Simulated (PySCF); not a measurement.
**C5H7ClN2Si: density, localisation and related maps**

The calculation's input:

```
{"job": {"kind": "nmr", "xc": "PBE0", "basis": "pcSseg-1"}, "charge": 0, "multiplicity": 1}
C     -3.264769    -0.730461     0.378753
N     -2.092707    -1.187549     0.308723
C     -0.995550    -0.387422     0.085361
C     -0.899783     0.983077    -0.321264
C      0.421039     1.268896    -0.415020
N      1.168682     0.162178    -0.081657
Si     2.914842     0.089486    -0.143129
Cl     3.486275    -1.533696     0.870655
C      0.292541    -0.845071     0.210777
H     -3.542991     0.323855     0.296486
H     -4.067941    -1.434617     0.540514
H     -1.711746     1.652494    -0.525782
H      0.911187     2.181243    -0.692928
H      3.332859    -0.020305    -1.537941
H      3.406112     1.301216     0.503400
H      0.634351    -1.814381     0.511641
```

Launched as:

```sh
OMP_NUM_THREADS=1 python probes_run.py task.json out
```

Geometry: GFN2-xTB.

Computed with PBE0/pcSseg-1, SCF density, gas phase, non-relativistic in PySCF 2.14.0.

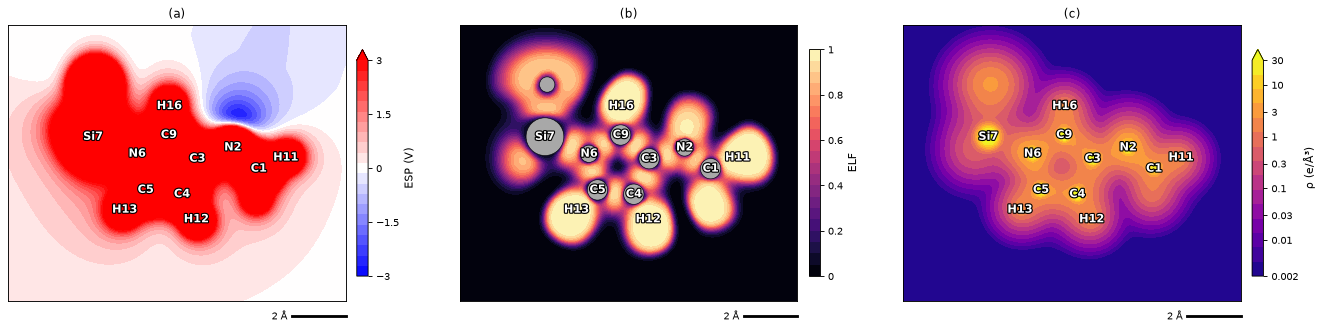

Figure 1. (a) molecular electrostatic potential; (b) ELF; (c) electron density on the plane of atoms C4, C5 and N6. Grey discs cover the atomic cores in the ELF map.

Question: Read the bonding off the picture.

Answer: The section cuts through C, N, Si and H sites.
C–N (1.26 Å): ρ at the midpoint is about 2.8 e/Å³; the ELF peaks at about 0.90 between the atoms: a multiple bond.
C–C (1.35 Å): ρ at the midpoint is about 2.2 e/Å³; the ELF peaks at about 0.95 between the atoms; localised, covalent bonding.
Si–N (1.75 Å): ρ at the midpoint is about 1.1 e/Å³; the ELF peaks at about 0.95 between the atoms (a shared but strongly polarised pair).
C–H (1.07 Å): ρ is about 2.1 e/Å³ halfway; the ELF climbs to about 1 towards the hydrogen, as it does in any bond to H (an ordinary covalent bond to hydrogen).
C–N (1.37 Å): ρ is about 2.2 e/Å³ halfway; the ELF peaks at about 0.90 between the atoms (a covalent bond).
The ELF also peaks beside N2 and Cl8, away from the bonds: lone-pair regions.
In this plane, outside the dense part of the molecule, the potential is most negative (−2.6 V) near N2.

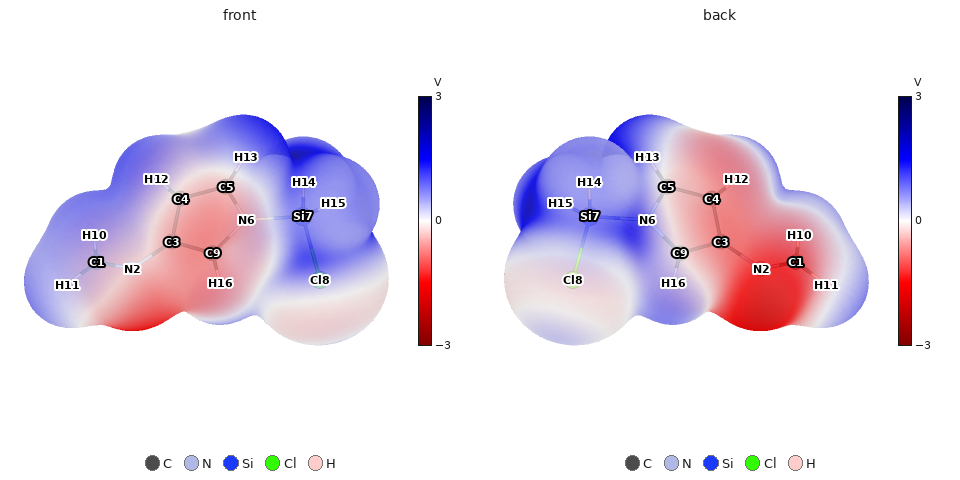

Figure 2. The molecular electrostatic potential painted on the density surface at 0.002 e/bohr³, seen from the front and from behind; red is negative and blue positive.

Question: Where is the surface potential most negative and most positive?

Answer: The most negative region (about −1.8 V) lies over N2, the most positive (about +2.0 V) over Si7. N2 is a likely acceptor of a hydrogen bond.

Question: How polar is the molecule by this calculation?

Answer: Its dipole moment is 2.71 D.

The PBE0/pcSseg-1 NMR shielding run behind this (16 atoms in its input) took 77 s on one thread of Arm Neoverse N1, with a peak memory of 0.9 GiB. The host was shared, so the time is rough.
